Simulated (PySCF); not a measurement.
C6H9ClO2Si (SMILES C/C(C=O)=C(/C=O)C[SiH2]Cl)

Input file:

```
{"job": {"kind": "nmr", "xc": "PBE0", "basis": "pcSseg-1"}, "charge": 0, "multiplicity": 1}
C     -1.861295    -1.172700    -0.567571
C     -1.326043     0.149346    -0.117313
C     -2.240410     1.285087    -0.295399
O     -3.368515     1.187033    -0.711596
C     -0.071638     0.288327     0.392292
C      0.493704     1.551874     0.848829
O      1.691403     1.737707     0.882936
C      0.912781    -0.814911     0.476294
Si     2.649148    -0.246593    -0.150815
Cl     3.351878    -1.981003    -0.986601
H     -1.799409    -1.912748     0.228306
H     -2.900083    -1.051644    -0.866000
H     -1.297914    -1.546206    -1.422621
H     -1.832415     2.273598    -0.022736
H     -0.189190     2.338782     1.196582
H      1.045474    -1.089478     1.525071
H      0.570860    -1.700392    -0.051293
H      2.564559     0.672639    -1.277538
H      3.597301     0.040535     0.911710
```

Run with:

```sh
OMP_NUM_THREADS=1 python probes_run.py task.json out
```

Geometry: GFN2-xTB.

The calculation used PBE0/pcSseg-1, SCF density, gas phase, non-relativistic (PySCF).

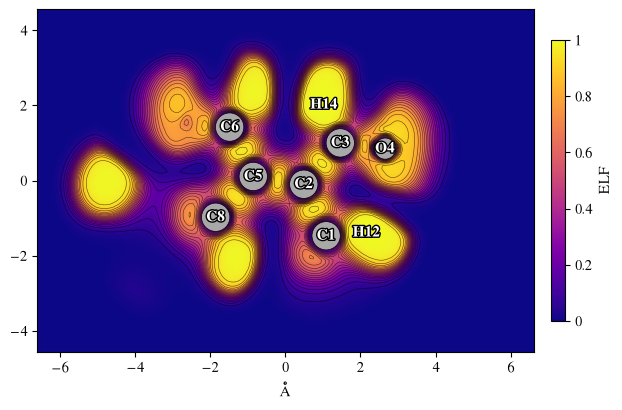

Figure 1. ELF on the plane of atoms C1, C2 and C3. Grey discs cover the atomic cores.

What does the map show?

- Atoms in the plane: C, O and H.
- C–O (1.21 Å): the ELF peaks at about 0.85 between the atoms; a multiple bond.
- C–C (1.36 Å): the ELF peaks at about 0.95 between the atoms, as expected for a covalent bond.
- C–H (1.09 Å): the ELF climbs to about 1 towards the hydrogen, as it does in any bond to H; an ordinary covalent bond to hydrogen.
- C–C (1.46 Å): the ELF peaks at about 0.95 between the atoms; a covalent bond.
- The ELF also peaks beside O4 and O7, away from the bonds: lone-pair regions.

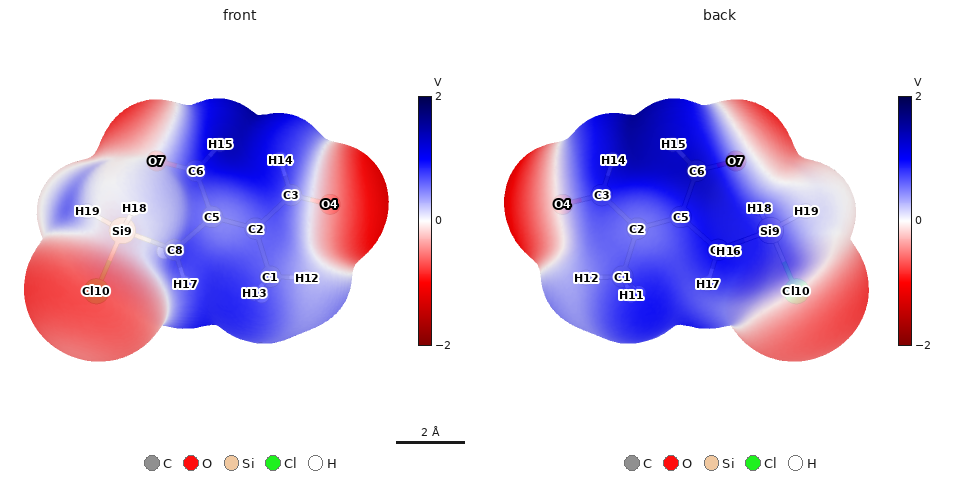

Figure 2. The electrostatic potential painted on the density surface at 0.001 e/bohr³, seen from the front and from behind; the colour scale runs from red (negative) to blue (positive).

Where is the surface potential most negative and most positive?

The most negative region (about −1.2 V, or −28 kcal/mol for a unit charge) lies over O4, the most positive (about +1.5 V, or +35 kcal/mol for a unit charge) over H14 and H15. O4 is a likely acceptor of a hydrogen bond.

The PBE0/pcSseg-1 NMR shielding run behind this (19 atoms in its input) took 3.2 min of wall time on one thread of Intel Xeon at 2.5 GHz, with a peak memory of 1.1 GiB. The host was shared, so the time is rough.
